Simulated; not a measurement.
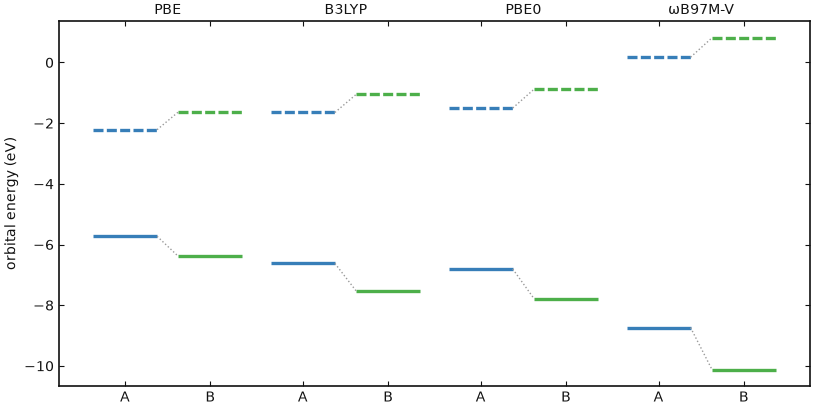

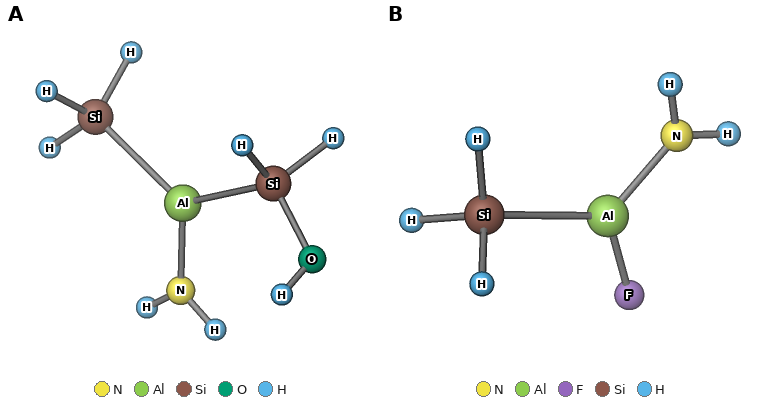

One change: A, AlSi₂NH₈O (SMILES [NH2][Al]([SiH3])[SiH2]O), becomes B, AlSiNH₅F (SMILES [NH2][Al]([F])[SiH3]). SiH₃O (bound through Si) on Al is replaced by F. HOMO (solid) and LUMO (dashed) computed in def2-TZVPP at PBE0-D4/def2-TZVP geometries, both minima by their frequencies, gas phase. Empty levels above zero depend strongly on the basis.

**What does the change do to HOMO and LUMO?**

PBE: the HOMO falls by 0.67 eV, the LUMO rises by 0.59 eV, and the separation goes from 3.51 to 4.77 eV. B3LYP: the HOMO falls by 0.91 eV, the LUMO rises by 0.60 eV, and the separation goes from 4.98 to 6.49 eV. PBE0: the HOMO falls by 0.98 eV, the LUMO rises by 0.62 eV, and the separation goes from 5.31 to 6.91 eV. ωB97M-V: the HOMO falls by 1.38 eV, the LUMO rises by 0.64 eV, and the separation goes from 8.91 to 10.93 eV.

**Do the functionals agree on the effect?**

They agree on the direction for both levels; the HOMO shift lies between −1.38 and −0.67 eV and the LUMO shift between 0.59 and 0.64 eV, while the separations themselves differ by up to 6.2 eV between functionals.

Known limits of this run: one conformer of each flexible molecule.
